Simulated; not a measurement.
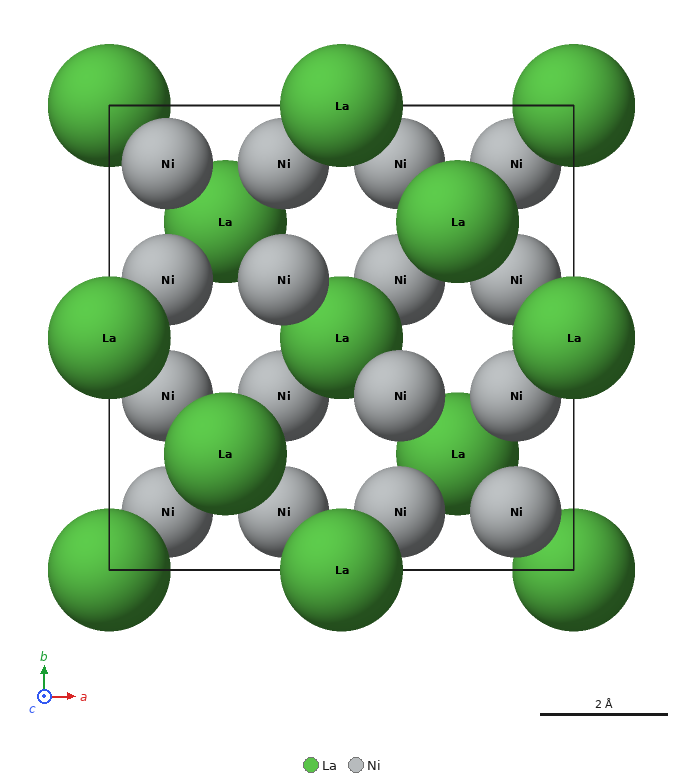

*The structure (spheres-only view of the cell 4 times as large as that of the calculation, set on its symmetry axes, along the c axis). An atom can appear more than once, as a periodic image.*

LaNi$_{2}$: single-point calculation (part 1 of 2)

The run: single-point calculation of LaNi$_{2}$ (Fd-3m, 6 atoms in the cell). Method and program: DFT r2SCAN, scalar-relativistic, plane waves, PAW, spin-polarised.

The structure was built on a prototype by a generator; it need not be a known phase.

### Output
```
La: projections on atomic orbitals take those of the free atom [Kr 4d10] 4f0 5s2 5p6 5d1 6s2, of charge +0.00 (hamiltonian.pseudopotentials.projection_atoms); the dataset's partial waves leave at most 1.9e-5 of an orbital's norm unspanned inside its sphere
Engine: dft, x86_64-unknown-linux-gnu
Pseudopotentials: kind: paw
Pseudopotential: La, paw, valence charge 11, recommended cutoff 500 eV (meta_gga), La.paw
Pseudopotential: Ni, paw, valence charge 18, recommended cutoff 500 eV (meta_gga), Ni.paw
Functional definition: r2SCAN
  parameter k0 = 0.174
  parameter k1 = 0.065
  parameter a1 = 4.9479
  exchange = r2scan_x(k0 = k0, k1 = k1, a1 = a1)
  correlation = r2scan_c
Crystal: 6 atoms, lattice volume = 98.712 Å³
Basis set: ecut = 500 eV, 2445 PW (Γ), exchange–correlation on 160×160×160 points (64 copies of the dense FFT grid, shifted against one another)
Bands: 59, of which v1, the nominal top of the filled ones, is band 47 counted from 1 (46 counted from 0)
Symmetry: 48 space group operations
Space group: Fd-3m (ITA 227), of the structure as read, at distance tolerance 4.6e-5 Å
Magnetic group: BNS 227.128 (UNI 1630), of the structure as read, at distance tolerance 4.6e-5 Å
k-points: 8 of 64
Non-local potential: La, projectors of the file, l = 0: 3, l = 1: 2, l = 2: 2, l = 3: 3
Non-local potential: Ni, projectors of the file, l = 0: 3, l = 1: 2, l = 2: 3, l = 3: 1
PAW form: soft (Blöchl's): semilocal exchange-correlation on the pseudo side does not see the compensation charge
PAW frozen core: La, regenerated for the run's functional (the file was generated under x = pbe(κ = 0.804, μ = 0.2195149727645171), c = pbe(β = 0.06672455060314922))
PAW frozen core: Ni, regenerated for the run's functional (the file was generated under x = pbe(κ = 0.804, μ = 0.2195149727645171), c = pbe(β = 0.06672455060314922))
PAW one-centre angular grid: La, 974 points (default); XC on 160 Gauss nodes
PAW one-centre angular grid: Ni, 590 points (default); XC on 160 Gauss nodes
Initial density: superposition of atomic densities (chi_scale 0.1, normalization cell, long waves kept (reshape's long-wave potential 0.00 eV rms))
Starting moments: Σ|m| = 3.2 μB on 4 of 6 sites
Initial wavefunctions: pseudopotential atomic-orbital guess
Functional: x = r2scan, c = r2scan; τ floored in thin density (d = 2e-4 eV/Å³)
SCF iter   1: F=-35901.899128 eV  HF=-35911.618551 eV  |F-HF|=9.72e0  |Δ(HF+E_count)|=         —  Δρ=8.36e-2 (↑8.36e-2 ↓4.15e-2)  dr2=1.06e1  dr2_τ=3.89e-2  dr2_m=6.14e-1  M=1.322 μB ∫|m|=2.202 μB  β_m=0.30  ethr=3.10e-3  ⟨swp⟩=5.5  Hψ=3885  notcnv=0
preconditioner: auto → Kerker (q_TF=auto, 2.706 Å⁻¹)  [metal: Δε(μ)=0.019 eV  Ē_g=7.229 eV  σ=0.100 eV  W_gap=0.11  n_scr=26 (ndim 8)  ℏωp=28.5 eV  f_vac=0.000  D(μ)=6.31/eV (n_scr^D=58)]
spin=Collinear: Kerker preconditioning applied to the charge; magnetization (m = ρ↑ − ρ↓) channel mixes plain (no charge-response kernel on spin).
SCF iter   2: F=-35903.810305 eV  HF=-35912.070975 eV  |F-HF|=8.26e0  |Δ(HF+E_count)|=   4.52e-1  Δρ=9.83e-2 (↑2.24e-2 ↓9.83e-2)  dr2=9.87e0  dr2_τ=2.79e-2  dr2_m=1.58e0  M=0.531 μB ∫|m|=1.157 μB  β_m=0.30  ethr=3.10e-3  ⟨swp⟩=3.5  Hψ=2017  notcnv=0  defer=80  κ⁻¹=1.0e0(r=1)
SCF iter   3: F=-35911.505700 eV  HF=-35911.554422 eV  |F-HF|=4.87e-2  |Δ(HF+E_count)|=   5.17e-1  Δρ=4.32e-2 (↑2.03e-2 ↓4.32e-2)  dr2=7.98e-1  dr2_τ=1.12e-2  dr2_m=8.11e-1  M=0.370 μB ∫|m|=1.279 μB  β_m=0.30  ethr=3.10e-3  ⟨swp⟩=2.9  Hψ=1599  notcnv=0  defer=100  κ⁻¹=3.1e-4(r=2)
SCF iter   4: F=-35911.939135 eV  HF=-35911.914940 eV  |F-HF|=2.42e-2  |Δ(HF+E_count)|=   3.61e-1  Δρ=2.82e-2 (↑1.92e-2 ↓2.82e-2)  dr2=1.44e-1  dr2_τ=3.25e-3  dr2_m=5.00e-1  M=0.276 μB ∫|m|=1.201 μB  β_m=0.30  ethr=8.49e-4  ⟨swp⟩=3.1  Hψ=1468  notcnv=0  defer=100  κ⁻¹=1.7e-4(r=3)
SCF iter   5: F=-35911.919191 eV  HF=-35911.975495 eV  |F-HF|=5.63e-2  |Δ(HF+E_count)|=   6.06e-2  Δρ=2.51e-2 (↑1.40e-2 ↓2.51e-2)  dr2=1.46e-1  dr2_τ=1.59e-3  dr2_m=3.43e-1  M=0.185 μB ∫|m|=1.085 μB  β_m=0.30  ethr=1.53e-4  ⟨swp⟩=2.7  Hψ=1426  notcnv=0  defer=100  κ⁻¹=6.3e-6(r=4)
SCF iter   6: F=-35912.011044 eV  HF=-35911.995587 eV  |F-HF|=1.55e-2  |Δ(HF+E_count)|=   2.01e-2  Δρ=1.71e-2 (↑1.71e-2 ↓1.14e-2)  dr2=3.03e-2  dr2_τ=9.40e-4  dr2_m=1.82e-1  M=0.186 μB ∫|m|=1.059 μB  β_m=0.30  ethr=1.53e-4  ⟨swp⟩=2.9  Hψ=1347  notcnv=0  defer=100  κ⁻¹=1.3e-6(r=5)
SCF iter   7: F=-35911.995368 eV  HF=-35912.016507 eV  |F-HF|=2.11e-2  |Δ(HF+E_count)|=   2.09e-2  Δρ=1.55e-2 (↑1.55e-2 ↓7.46e-3)  dr2=5.79e-2  dr2_τ=5.86e-4  dr2_m=1.18e-1  M=0.157 μB ∫|m|=0.994 μB  β_m=0.39  ethr=3.22e-5  ⟨swp⟩=2.0  Hψ=1205  notcnv=0  defer=87
Mixer restart at iter 7: flushing history
spin-set hold released at iteration 7 (site moments contracting): the magnetisation degrees of freedom join the quasi-Newton model from the next iteration; the mixer history was flushed
SCF iter   8: F=-35912.027346 eV  HF=-35912.025852 eV  |F-HF|=1.49e-3  |Δ(HF+E_count)|=   9.35e-3  Δρ=1.05e-2 (↑7.87e-3 ↓1.05e-2)  dr2=5.03e-3  dr2_τ=4.18e-4  dr2_m=7.64e-2  M=0.108 μB ∫|m|=0.887 μB  β_m=0.39  ethr=3.22e-5  ⟨swp⟩=2.0  Hψ=1276  notcnv=0  defer=87  κ⁻¹=1.0e0(r=1)
SCF iter   9: F=-35912.025862 eV  HF=-35912.030818 eV  |F-HF|=4.96e-3  |Δ(HF+E_count)|=   4.97e-3  Δρ=8.95e-3 (↑8.95e-3 ↓4.12e-3)  dr2=1.90e-2  dr2_τ=1.80e-4  dr2_m=3.84e-2  M=0.105 μB ∫|m|=0.841 μB  β_m=0.30  ethr=5.35e-6  ⟨swp⟩=2.2  Hψ=1732  notcnv=0  defer=82  κ⁻¹=8.0e-2(r=2)
SCF iter  10: F=-35912.044027 eV  HF=-35912.037171 eV  |F-HF|=6.86e-3  |Δ(HF+E_count)|=   6.35e-3  Δρ=2.47e-3 (↑5.42e-4 ↓2.47e-3)  dr2=4.46e-3  dr2_τ=9.27e-6  dr2_m=1.75e-3  M=0.027 μB ∫|m|=0.589 μB  β_m=0.30  ethr=5.35e-6  ⟨swp⟩=2.1  Hψ=1715  notcnv=0  defer=82  κ⁻¹=2.1e-4(r=3)
SCF iter  11: F=-35912.047980 eV  HF=-35912.047421 eV  |F-HF|=5.59e-4  |Δ(HF+E_count)|=   1.02e-2  Δρ=2.16e-3 (↑5.01e-4 ↓2.16e-3)  dr2=4.18e-3  dr2_τ=9.17e-6  dr2_m=1.22e-3  M=0.001 μB ∫|m|=0.425 μB  β_m=0.40  ethr=4.75e-6  ⟨swp⟩=2.0  Hψ=1478  notcnv=0  defer=82  κ⁻¹=1.0e-4(r=4)
SCF iter  12: F=-35912.053133 eV  HF=-35912.053089 eV  |F-HF|=4.42e-5  |Δ(HF+E_count)|=   5.67e-3  Δρ=1.08e-3 (↑4.82e-4 ↓1.08e-3)  dr2=1.32e-3  dr2_τ=4.67e-6  dr2_m=3.26e-4  M=-0.022 μB ∫|m|=0.185 μB  β_m=0.30  ethr=4.44e-6  ⟨swp⟩=2.0  Hψ=1691  notcnv=0  defer=82  κ⁻¹=6.5e-5(r=5)
SCF iter  13: F=-35912.054403 eV  HF=-35912.054163 eV  |F-HF|=2.39e-4  |Δ(HF+E_count)|=   1.07e-3  Δρ=7.35e-4 (↑3.61e-4 ↓7.35e-4)  dr2=1.42e-4  dr2_τ=2.43e-6  dr2_m=2.70e-4  M=-0.000 μB ∫|m|=0.151 μB  β_m=0.30  ethr=1.40e-6  ⟨swp⟩=2.1  Hψ=1588  notcnv=0  defer=84  κ⁻¹=1.9e-5(r=6)
SCF iter  14: F=-35912.054928 eV  HF=-35912.054977 eV  |F-HF|=4.97e-5  |Δ(HF+E_count)|=   8.14e-4  Δρ=3.95e-4 (↑3.95e-4 ↓2.29e-4)  dr2=2.75e-4  dr2_τ=4.60e-7  dr2_m=1.76e-5  M=-0.000 μB ∫|m|=0.056 μB  β_m=1.20  ethr=1.51e-7  ⟨swp⟩=2.5  Hψ=1732  notcnv=0  defer=84  κ⁻¹=6.5e-6(r=7)
SCF iter  15: F=-35912.055065 eV  HF=-35912.055148 eV  |F-HF|=8.22e-5  |Δ(HF+E_count)|=   1.70e-4  Δρ=2.89e-4 (↑1.56e-4 ↓2.89e-4)  dr2=1.78e-4  dr2_τ=1.58e-7  dr2_m=4.77e-6  M=-0.001 μB ∫|m|=0.014 μB  β_m=0.81  ethr=1.51e-7  ⟨swp⟩=2.0  Hψ=1396  notcnv=0  defer=87  κ⁻¹=6.1e-6(r=8)
SCF iter  16: F=-35912.055135 eV  HF=-35912.055172 eV  |F-HF|=3.79e-5  |Δ(HF+E_count)|=   2.49e-5  Δρ=1.89e-4 (↑1.04e-4 ↓1.89e-4)  dr2=8.12e-5  dr2_τ=9.63e-8  dr2_m=2.07e-6  M=-0.000 μB ∫|m|=0.009 μB  β_m=1.20  ethr=1.51e-7  ⟨swp⟩=1.1  Hψ=918  notcnv=0  defer=87  κ⁻¹=1.9e-6(r=8)
SCF iter  17: F=-35912.055208 eV  HF=-35912.055201 eV  |F-HF|=6.34e-6  |Δ(HF+E_count)|=   2.89e-5  Δρ=5.92e-5 (↑5.92e-5 ↓2.45e-5)  dr2=1.74e-6  dr2_τ=1.16e-8  dr2_m=8.42e-7  M=-0.000 μB ∫|m|=0.006 μB  β_m=1.10  ethr=8.64e-8  ⟨swp⟩=2.0  Hψ=1237  notcnv=0  defer=87  κ⁻¹=6.6e-7(r=8)
SCF iter  18: F=-35912.055206 eV  HF=-35912.055208 eV  |F-HF|=2.37e-6  |Δ(HF+E_count)|=   6.87e-6  Δρ=6.30e-5 (↑6.30e-5 ↓4.27e-5)  dr2=7.18e-6  dr2_τ=1.11e-8  dr2_m=1.14e-7  M=-0.000 μB ∫|m|=0.001 μB  β_m=0.74  ethr=1.85e-9  ⟨swp⟩=2.1  Hψ=1605  notcnv=0  defer=87  κ⁻¹=1.4e-5(r=8)
SCF iter  19: F=-35912.055208 eV  HF=-35912.055206 eV  |F-HF|=2.19e-6  |Δ(HF+E_count)|=   2.18e-6  Δρ=8.88e-6 (↑8.88e-6 ↓6.65e-6)  dr2=1.34e-7  dr2_τ=1.02e-9  dr2_m=2.42e-8  M=0.000 μB ∫|m|=0.005 μB  β_m=0.43  ethr=1.85e-9  ⟨swp⟩=2.2  Hψ=1610  notcnv=0  defer=87  κ⁻¹=8.8e-6(r=8)
SCF iter  20: F=-35912.055209 eV  HF=-35912.055209 eV  |F-HF|=2.07e-7  |Δ(HF+E_count)|=   3.00e-6  Δρ=6.69e-6 (↑6.69e-6 ↓5.45e-6)  dr2=8.85e-8  dr2_τ=3.47e-10  dr2_m=3.10e-9  M=0.000 μB ∫|m|=0.001 μB  β_m=0.58  ethr=1.06e-10  ⟨swp⟩=12.5  Hψ=5237  notcnv=0  κ⁻¹=5.2e-6(r=8)
SCF iter  21: F=-35912.055209 eV  HF=-35912.055209 eV  |F-HF|=1.12e-7  |Δ(HF+E_count)|=   1.36e-7  Δρ=3.97e-6 (↑1.66e-6 ↓3.97e-6)  dr2=1.79e-8  dr2_τ=7.60e-11  dr2_m=2.88e-9  M=0.000 μB ∫|m|=0.001 μB  β_m=0.63  ethr=9.42e-11  ⟨swp⟩=4.0  Hψ=3073  notcnv=0  κ⁻¹=6.4e-7(r=8)
iter 22 did not close the SCF: its close was put off for a magnetic moment that had not settled (scf_convergence_deferred on its scf_iter line)
SCF iter  22: F=-35912.055209 eV  HF=-35912.055209 eV  |F-HF|=2.15e-8  |Δ(HF+E_count)|=   1.18e-7  Δρ=2.03e-6 (↑2.03e-6 ↓9.16e-7)  dr2=6.26e-9  dr2_τ=9.31e-12  dr2_m=4.72e-10  M=0.000 μB ∫|m|=0.000 μB  β_m=0.64  ethr=1.90e-11  ⟨swp⟩=4.7  Hψ=3420  notcnv=0  κ⁻¹=3.1e-6(r=8)
iter 23 did not close the SCF: its close was put off for a magnetic moment that had not settled (scf_convergence_deferred on its scf_iter line)
SCF iter  23: F=-35912.055209 eV  HF=-35912.055209 eV  |F-HF|=1.29e-8  |Δ(HF+E_count)|=   1.35e-8  Δρ=5.84e-7 (↑5.84e-7 ↓3.78e-7)  dr2=2.15e-10  dr2_τ=3.35e-12  dr2_m=1.48e-10  M=0.000 μB ∫|m|=0.000 μB  β_m=0.31  ethr=6.66e-12  ⟨swp⟩=2.1  Hψ=2757  notcnv=0  κ⁻¹=5.1e-7(r=8)
SCF iter  24: F=-35912.055209 eV  HF=-35912.055209 eV  |F-HF|=1.79e-9  |Δ(HF+E_count)|=   1.39e-8  Δρ=4.38e-7 (↑4.38e-7 ↓2.22e-7)  dr2=1.55e-10  dr2_τ=9.70e-13  dr2_m=6.34e-11  M=-0.000 μB ∫|m|=0.000 μB  ethr=1.00e-12  ⟨swp⟩=2.0  Hψ=2693  notcnv=0
WARN: the starting moments were not kept: the SCF closed with an absolute magnetisation of 4.2e-5 μB, where they sum to 3.2 μB in size (4 sites). That is at most 0.1 of that sum. Measured as dr2_m measures the in/out step, that magnetisation stands 2.7e-10 eV from none, at or under the dr2_threshold of 1.0e-7 eV: it is no larger than a step whose dr2_m would equal this threshold. The system may hold no moment; this SCF shows only that its start led to no more than that. To try another start: raise the starting moments (crystal.atoms[].spin, magnetization.per_species, magnetization.initial_magnetization, or on a non-collinear deck that types none of these the spinor_matrix: blocks that start its atoms; where the total moment is fixed, keep their sum and leave initial_magnetization as it is; typed ones take the place of any that the run laid by itself, positive ones on a crystal's lanthanoids without a Hubbard term where scf.initial_density.shell_occupations: [] is typed) or, if the notice of its spin-set hold's release reads "site moments contracting" or "site moments show no strong build", lengthen the hold (scf.mixing.spin_hold: { on: { confirm: 4 } }). Each may lead to a state that holds a moment. A second SCF, from the converged charge density, with the starting moments and any scf.initial_density.shell_occupations laid on it anew, would have followed, and was not run: the deck does not ask for one (magnetization.retry_lost_moments is false, the default). To let it run, set magnetization.retry_lost_moments: true and run the deck again, where that key's refused combinations let it; where memory then withholds it, that run's warning says so.
SCF 1 converged in 24 iterations: F = -35912.055209 eV  dr2 = 1.55e-10
  greatest PAW one-centre occupation: 1.001 electrons in one spin orbital (limit 2), on the Ni atom at site 4 (counted from 0), in its partial waves of l = 1
```

Timing: the r2SCAN single point behind this (6 atoms in its input) took 6.5 s of wall time on 8 threads of Intel Xeon Platinum 8259CL (Skylake/Cascade Lake), with a peak memory of 0.91 GiB. Command: `dft run input.yaml --threads 8 --pin off --max-ram 14336MiB --backend cpu --events-out ev --progress --plain --runs-dir out`. The host was shared, so the time is rough. The program was a development build.
